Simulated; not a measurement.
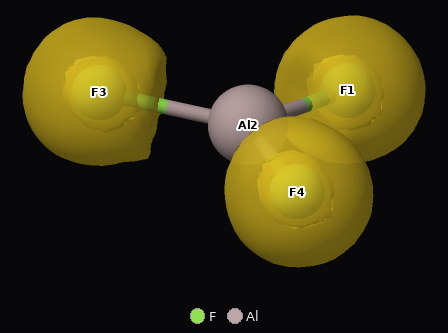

AlF3 (SMILES [F][Al]([F])[F]). Isosurface of the electron localisation function at 0.75 (yellow), seen at an oblique angle. Core shells and regions of very low density are left out.

Geometry: PBE0-D4/def2-TZVP.

These are results of RKS PBE0-D4/def2-TZVPP, not measurements.

**What do the ELF domains correspond to?**

The ELF exceeds this value in three regions wrapped around F (the valence shell of each).

Values along some short contacts:
Al–F (1.63 Å): the ELF peaks at about 0.85 in the valence shell of F, 0.6 Å from its nucleus, and is about 0.35 at the midpoint.

Time and hardware: a run of the PBE0-D4/def2-TZVPP single point behind this (4 atoms in its input) took 0.35 s (wall time) on 4 threads of AMD EPYC 9R45. The host was shared with other jobs. The program was a development build.
